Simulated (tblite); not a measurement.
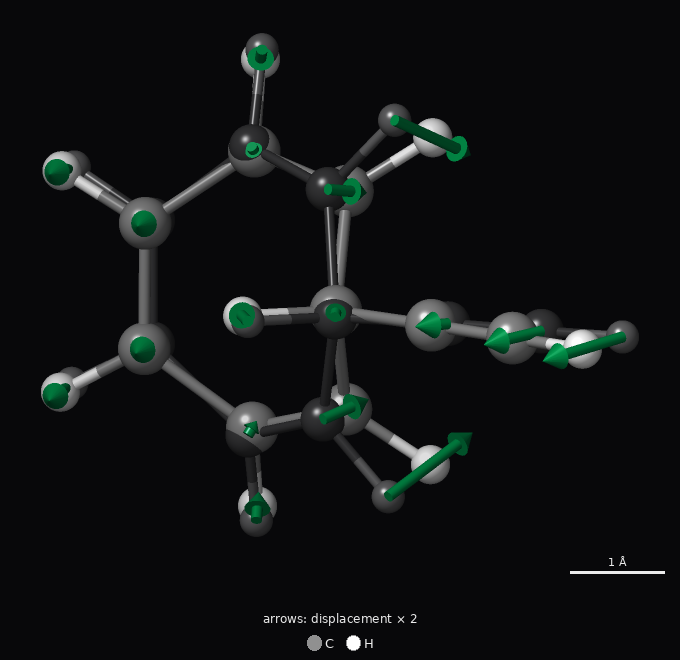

A relaxation of C₉H₈. The starting structure is drawn faded, the final one solid; green arrows show the displacements, magnified 2 times. The two geometries are superimposed by the best rigid fit.

Style: ball-and-stick. Shown from a free direction.

All numbers below come from GFN2-xTB geometry optimisation, gas phase in tblite. 

Question: Atoms of which element are displaced furthest, and by how much?

Answer: Hydrogen: up to 0.68 Å, against 0.40 Å for carbon.

Question: Describe the change and its energy.

Answer: An H atom moves most after the best rigid fit: 0.68 Å. Largest moves by element: H 0.68 Å, C 0.40 Å. Near-neighbour distances that change, for instance: C–C 1.480 → 1.435 Å, C–H 1.126 → 1.099 Å, C–C 1.477 → 1.503 Å, C–C 1.220 → 1.197 Å. Among the angles between lasting bonds that change: C–C–C 132.2° → 120.9°, C–C–C 130.2° → 120.8°, C–C–C 111.9° → 102.8°. Among other motions, torsion angles change about C–C by about 25°, C–C by about 25°. The energy falls by 36.5 kJ/mol in 57 geometry steps.

The GFN2-xTB geometry optimisation behind this (17 atoms in its input) took 0.29 s of wall time on one thread of Arm Neoverse V2, with a peak memory of 0.18 GiB. The host was shared with other jobs, which can slow a run.
